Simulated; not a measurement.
## Electronic structure of BH$_{3}$···Cl (doublet) in real space

```xyz
5

B     0.0000    0.0000    0.0180
H     0.0000    0.0000    1.2562
H     1.0622    0.0000   -0.5398
H    -1.0622    0.0000   -0.5398
Cl    0.0000    0.0000    3.1653
```

The calculation used an electronic-structure code, UKS CAM-B3LYP-D4/def2-SVP.

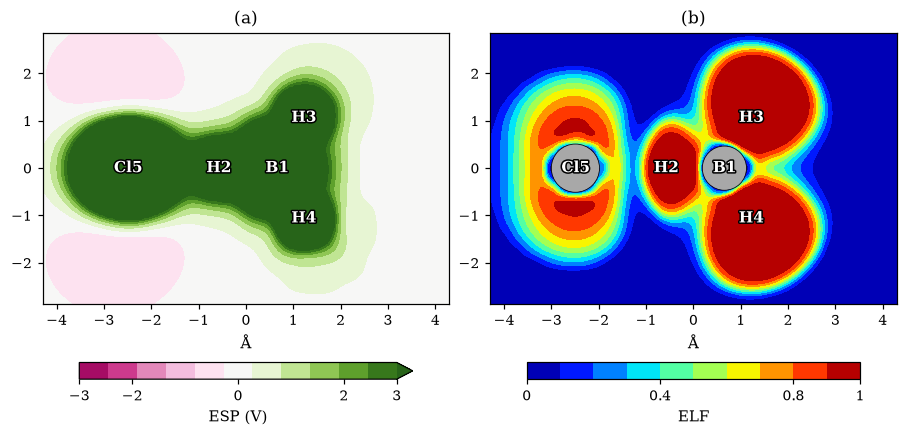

Figure 1. (a) electrostatic potential; (b) electron localisation function on the molecular plane. Grey discs cover the atomic cores in the ELF map.

Interpret the plot.

Answer.
- The section cuts through B, H and Cl sites.
- Cl5···H2 (1.91 Å): the ELF climbs to about 1 towards the hydrogen, whose own shell it is.
- B–H (1.20 Å): the ELF climbs to about 1 towards the hydrogen: a covalent bond by its length.
- Outside the dense part of the complex the potential is most negative (−0.8 V) near Cl5.

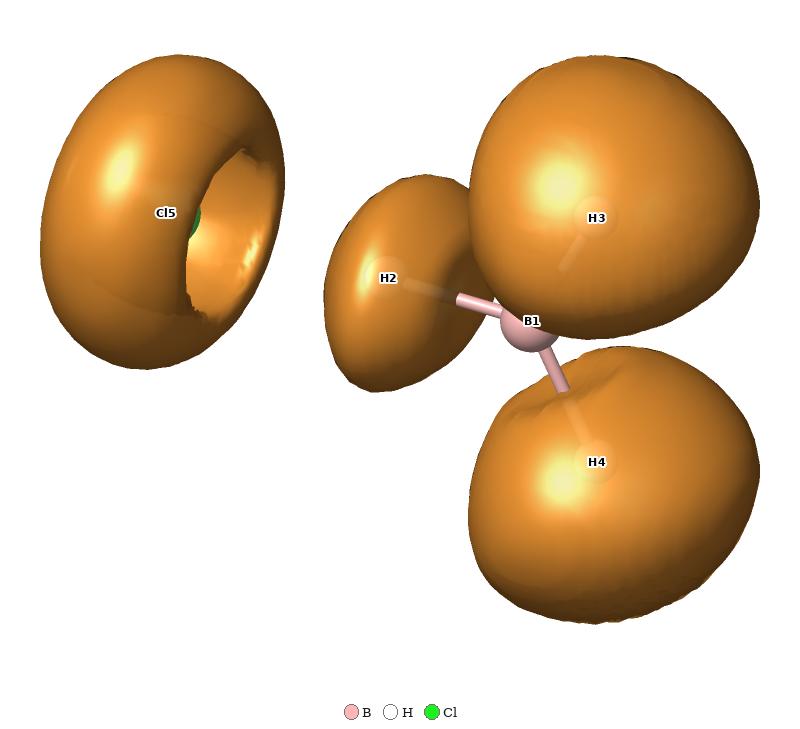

Figure 2. Isosurface of the ELF at 0.85 (orange), seen at a tilt. Core shells and regions of very low density are left out.

Where are the electrons localised?

Answer. The surface consists of three regions around hydrogen nuclei and one region wrapped around Cl (its valence shell).

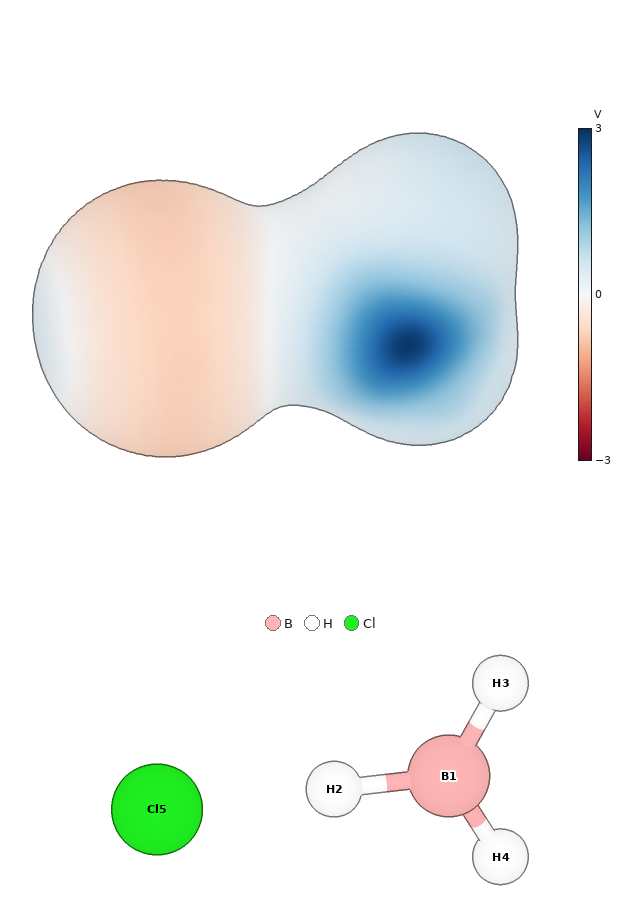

Figure 3. The electrostatic potential painted on the density surface at 0.002 e/bohr³, seen at a tilt; red is negative and blue positive. The bare structure is drawn below in the same view.

Which sites attract a positive test charge, and which a negative one?

Answer. A positive charge is drawn to the negative regions and a negative charge to the positive ones. The most negative region (about −0.7 V, or −16 kcal/mol for a unit charge) lies over Cl5, the most positive (about +2.7 V, or +62 kcal/mol for a unit charge) over B1.

Timing: the CAM-B3LYP-D4/def2-SVP relaxation behind this (5 atoms in its input) took 18 s of wall time on one thread of Arm Neoverse V1, with a peak memory of 0.12 GiB. Launch command: `dft run input.yaml --threads 1 --pin off --max-ram 2048MiB --backend cpu --events-out ev --progress --plain --runs-dir out`. The host was shared with other jobs. The program was a development build.
